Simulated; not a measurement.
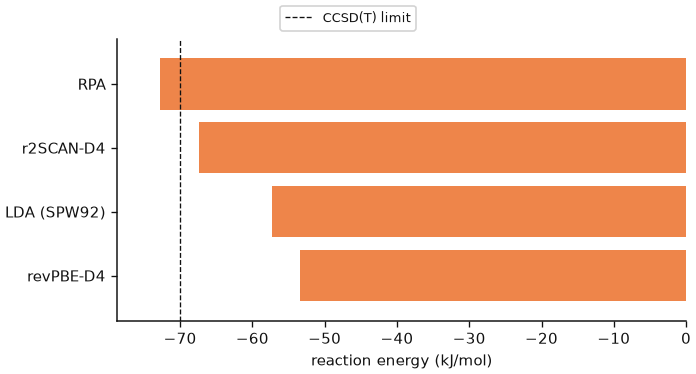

Electronic reaction energy of CH₇ClGeSi ([CH3][GeH]([SiH3])[Cl]) + CH₄OS (OCS) → CH₆OSSi ([SiH3]OCS) + CH₅ClGe ([CH3][GeH2][Cl]) (SMILES in brackets) at several levels (functionals in def2-TZVPP unless a basis is named), isolated molecules at PBE0-D4 triple-zeta geometries, minima by their frequencies, no zero-point or thermal terms. The line is frozen-core CCSD(T) at the basis limit (MP2 extrapolated from triple and quadruple zeta, plus CCSD(T) less MP2 in a smaller set). RPA holds a correlation term that converges slowly with the basis, so part of the distance to the limit is basis error.

### Which level comes closest to the line (CCSD(T) limit), and which misses most?

Closest r2SCAN-D4 (−67.4 kJ/mol), against −70.0 kJ/mol; farthest revPBE-D4 (−53.4 kJ/mol).

### Give the values.

```tsv
level	kJ/mol	less CCSD(T) limit
RPA	−72.8	−2.9
r2SCAN-D4	−67.4	2.6
LDA (SPW92)	−57.3	12.6
revPBE-D4	−53.4	16.6
CCSD(T) limit	−70.0	0.0
```

Caveats: no scalar relativity up to krypton; outer-core shells are correlated without core-valence functions, which makes the correlated values less sure; one conformer of each flexible molecule.
